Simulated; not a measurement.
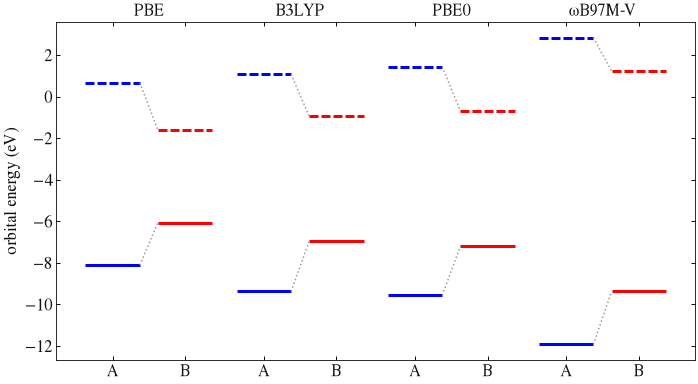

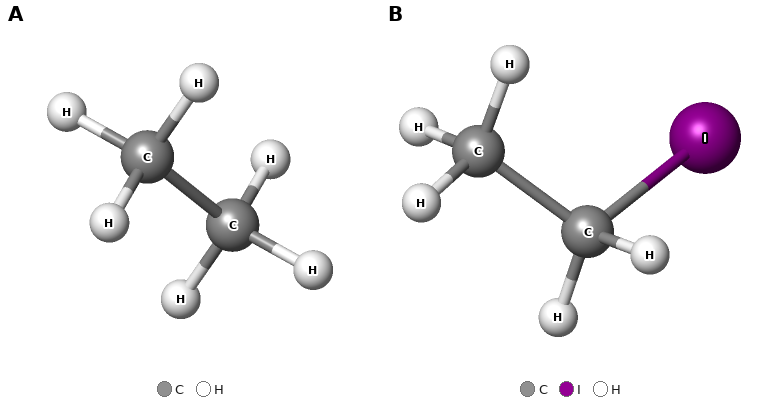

One change: A, C₂H₆ (SMILES CC), becomes B, C₂H₅I (SMILES CCI). H on C is replaced by I. HOMO (solid) and LUMO (dashed) computed in def2-TZVPP at PBE0-D4/def2-TZVP geometries, both minima by their frequencies, gas phase. Empty levels above zero depend strongly on the basis.

### What does the change do to HOMO and LUMO?

PBE: the HOMO rises by 2.05 eV, the LUMO falls by 2.28 eV, and the separation goes from 8.77 to 4.44 eV. B3LYP: the HOMO rises by 2.41 eV, the LUMO falls by 2.02 eV, and the separation goes from 10.45 to 6.02 eV. PBE0: the HOMO rises by 2.36 eV, the LUMO falls by 2.13 eV, and the separation goes from 11.00 to 6.51 eV. ωB97M-V: the HOMO rises by 2.54 eV, the LUMO falls by 1.60 eV, and the separation goes from 14.75 to 10.61 eV.

### Do the functionals agree on the effect?

They agree on the direction for both levels; the HOMO shift lies between 2.05 and 2.54 eV and the LUMO shift between −2.28 and −1.60 eV, while the separations themselves differ by up to 6.2 eV between functionals.

Known limits of this run: core potentials past krypton; spin-orbit coupling is left out, and with I it can shift these values.
